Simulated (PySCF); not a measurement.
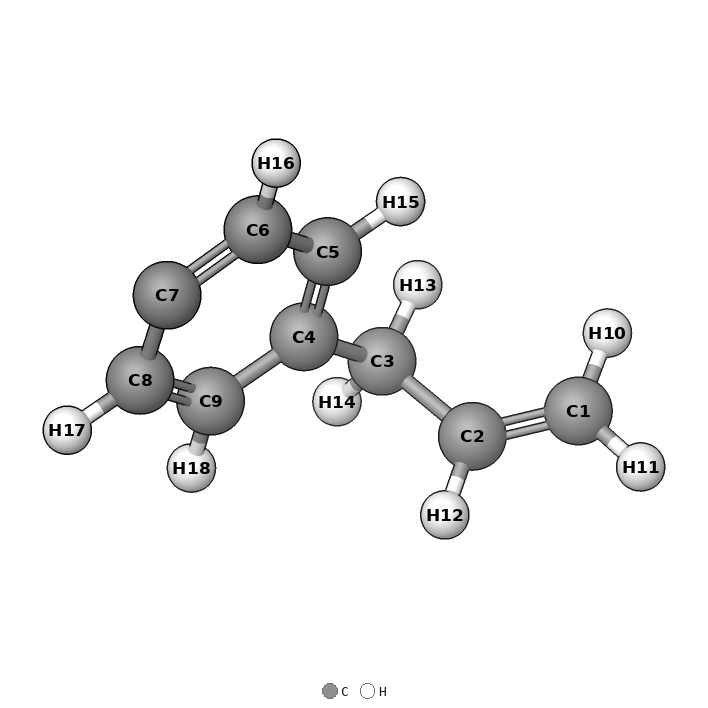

State: neutral, doublet. The computed structure is the end point of a GFN2-xTB optimisation. No frequency run is at hand to confirm it as a minimum. Properties computed with UKS B3LYP, pcH-1 on C H, non-relativistic (PySCF 2.14.0).

Give the isotropic hyperfine couplings (Fermi-contact term alone) of C1, C2, C3, C4, C5, C6, C7, C8, C9, H10, H11, H12, H13, H14, H15, H16, H17, H18.

| atom | isotope | a_iso (MHz) |
| --- | --- | --- |
| C1 | 13C | 0.0 |
| C2 | 13C | −2.6 |
| C3 | 13C | 4.7 |
| C4 | 13C | −7.4 |
| C5 | 13C | 49.6 |
| C6 | 13C | 15.6 |
| C7 | 13C | 402.8 |
| C8 | 13C | 15.5 |
| C9 | 13C | 49.6 |
| H10 | 1H | 0.1 |
| H11 | 1H | 0.0 |
| H12 | 1H | 0.1 |
| H13 | 1H | −1.4 |
| H14 | 1H | −1.1 |
| H15 | 1H | 14.4 |
| H16 | 1H | 55.7 |
| H17 | 1H | 56.0 |
| H18 | 1H | 14.2 |

The PySCF run behind this (18 atoms in its input) needed 1.8 min (wall time) on one thread of Arm Neoverse V2, with a peak memory of 1.2 GiB. The host was shared with other jobs.
